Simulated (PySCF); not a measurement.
## Electronic structure of C$_{3}$H$_{10}$NOSi (doublet) in real space

```csv
atom,x (Å),y (Å),z (Å)
C,-1.7255,-1.8348,-0.5740
C,-0.9925,-0.5539,-0.4932
Si,0.7625,-0.4260,0.0922
O,1.1045,-1.4921,1.2813
N,0.9752,1.1674,0.7241
C,0.8048,2.3632,-0.0630
H,-1.1692,-2.6382,-0.0983
H,-1.9102,-2.1121,-1.6171
H,-2.7094,-1.7517,-0.1031
H,-1.5057,0.2890,-0.9329
H,1.7516,-0.8717,-0.8996
H,0.6292,-1.4451,2.1064
H,1.7324,1.2749,1.3841
H,-0.0423,2.2264,-0.7300
H,1.6838,2.5961,-0.6758
H,0.6032,3.2174,0.5874
```

Geometry: GFN2-xTB.

The calculation used UKS B3LYP, pcH-1 on C H N O Si, non-relativistic, mean-field spin-orbit, GIAO in PySCF 2.14.0, density-fitted response routines.

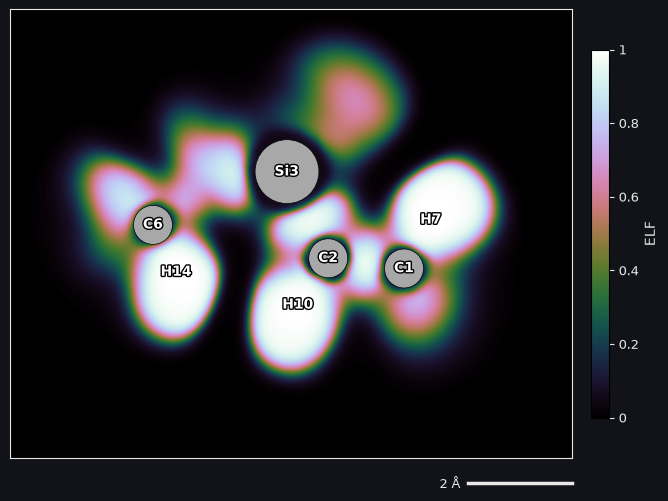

Figure 1. ELF on the plane of atoms C1, C2 and Si3. Grey discs cover the atomic cores.

What does the map show?

Answer. Atoms in the plane: C, Si and H.
C–C (1.48 Å): the ELF peaks at about 0.95 between the atoms (a shared electron pair).
C–Si (1.85 Å): the ELF peaks at about 0.95 between the atoms, as expected for a shared electron pair.

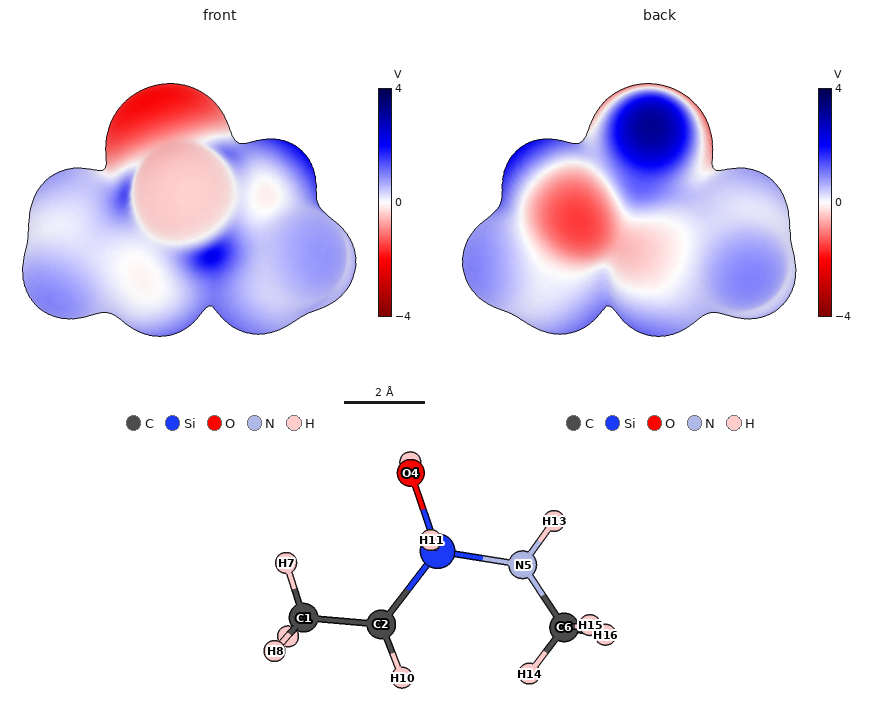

Figure 2. The electrostatic potential painted on the density surface at 0.004 e/bohr³, seen from the front and from behind; red is negative and blue positive. The bare structure is drawn below in the same view.

Where is the surface potential most negative and most positive?

Answer. The most negative region (about −1.9 V) lies over O4, the most positive (about +3.1 V) over H12. O4 is a likely acceptor of a hydrogen bond.

Time and hardware: the PySCF run behind this (16 atoms in its input) took 69 s on one thread of Arm Neoverse V2, with a peak memory of 0.94 GiB. The host was shared, so the time is rough.
